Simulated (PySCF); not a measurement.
Excited-state calculation, with input and output: C₄H₂F₂

C₄H₂F₂, computed with TDDFT PBE0/def2-SVPD, vertical, gas phase, core orbitals frozen in the response (PySCF 2.14.0).

The geometry comes from this level: GFN2-xTB, MD frame at 625 fs, 600 K. It belongs to a series of runs on one base structure; here: MD frame at 625 fs, 600 K.

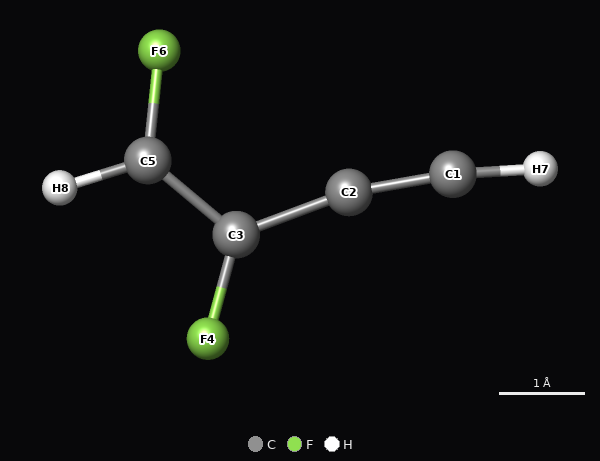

**Figure 1.** The input geometry (ball-and-stick view, seen on its broad side; atoms are numbered from 1 in the order of the input).

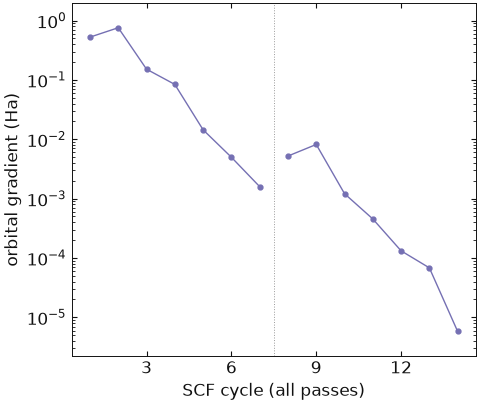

**Figure 2.** Convergence of the self-consistent field: orbital gradient against the SCF cycle. The dotted line marks the change from a coarse to the final integration grid. The first 7 cycles use a coarse grid, the final grid takes over at cycle 8, and the field converges after 14 cycles in all.

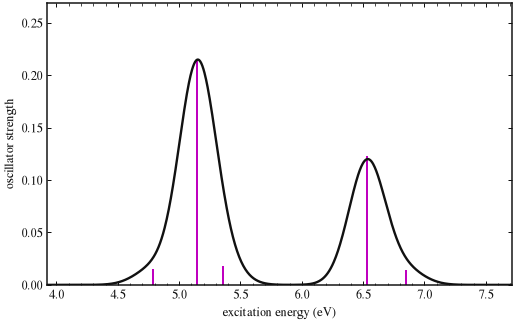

**Figure 3.** Computed excitations as sticks (degenerate states added up, dark ones marked on the axis), with a Gaussian envelope of 0.35 eV full width at half maximum, scaled to the tallest. Of the 5 states the lowest lies at 4.78 eV (f = 0.015); the strongest line is at 5.15 eV, or 241 nm (f = 0.215).

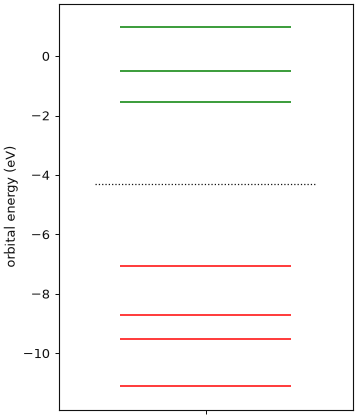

**Figure 4.** Orbital energies near the frontier; the dotted line parts filled from empty levels, and levels within 0.02 eV of each other stand side by side. Highest filled −7.07 eV, lowest empty −1.56 eV, 5.51 eV apart.

The input that produced these results follows, with the program's output.

**Input file**
```
{"job": {"kind": "uv", "xc": "PBE0", "basis": "def2-SVPD", "nstates": 5, "ntriplets": 0}, "charge": 0, "multiplicity": 1}
C      1.136700     1.042800    -0.368000
C      0.422900     0.050900    -0.624600
C     -0.137200    -1.232800    -0.868900
F      0.503200    -2.260300    -1.268400
C     -1.424000    -1.492800    -0.477800
F     -2.300600    -0.495600    -0.283700
H      1.765300     1.874600    -0.411900
H     -1.900500    -2.461600    -0.619400
```

The first line tells a small driver script what to run in PySCF; the rest is the geometry in Å.

Command:
```bash
OMP_NUM_THREADS=1 python <driver script> task.json out
```

**What the program printed**
```
coarse grid: 7760 points
cycle   1  E = -352.4555677266  dE =  9.031e-01  |g| = 5.252e-01  |ddm| = 5.367e+00
cycle   2  E = -352.4001226248  dE =  5.545e-02  |g| = 7.561e-01  |ddm| = 1.600e+00
cycle   3  E = -352.5007966904  dE = -1.007e-01  |g| = 1.515e-01  |ddm| = 9.467e-01
cycle   4  E = -352.5050362409  dE = -4.240e-03  |g| = 8.387e-02  |ddm| = 2.451e-01
cycle   5  E = -352.5067503850  dE = -1.714e-03  |g| = 1.443e-02  |ddm| = 1.046e-01
cycle   6  E = -352.5067908067  dE = -4.042e-05  |g| = 4.977e-03  |ddm| = 2.852e-02
cycle   7  E = -352.5067955126  dE = -4.706e-06  |g| = 1.592e-03  |ddm| = 8.492e-03
final grid: 78784 points
cycle   8  E = -352.5555067401  dE = -1.719e-05  |g| = 5.214e-03  |ddm| = 6.890e-02
cycle   9  E = -352.5554977099  dE =  9.030e-06  |g| = 8.171e-03  |ddm| = 1.658e-02
cycle  10  E = -352.5555128898  dE = -1.518e-05  |g| = 1.211e-03  |ddm| = 9.842e-03
cycle  11  E = -352.5555132454  dE = -3.556e-07  |g| = 4.546e-04  |ddm| = 2.350e-03
cycle  12  E = -352.5555132927  dE = -4.736e-08  |g| = 1.320e-04  |ddm| = 5.932e-04
cycle  13  E = -352.5555132963  dE = -3.546e-09  |g| = 6.817e-05  |ddm| = 2.371e-04
cycle  14  E = -352.5555132973  dE = -9.853e-10  |g| = 5.787e-06  |ddm| = 7.261e-05
converged SCF energy = -352.5555132973

Static polarisability (au): isotropic 52.514, principal 32.453 43.226 81.865

Singlet excitations
state   eV       nm        f      main configurations
  1   4.7848    259.1   0.01528   H->L+1 0.85, H->L 0.09
  2   5.1468    240.9   0.21496   H->L 0.71, H->L+1 0.11, H-1->L+1 0.11
  3   5.3599    231.3   0.01848   H-1->L 0.93
  4   6.5340    189.8   0.12274   H-2->L 0.61, H-1->L+1 0.24, H->L 0.08
  5   6.8478    181.1   0.01373   H->L+2 0.91
```

**Results in brief**

- outcome: converged
- total energy: −352.555513 hartree
- HOMO: −7.07 eV
- LUMO: −1.56 eV
- dipole moment: 0.50 D
- mean polarisability: 52.51 a.u.
- lowest excitation: 4.78 eV
- hardware: 1 CPU thread, shared host
- wall time: 22 s
- peak memory: 0.58 GiB

Hardware used: one thread of Intel Xeon at 2.5 GHz. The machine was shared with other jobs.
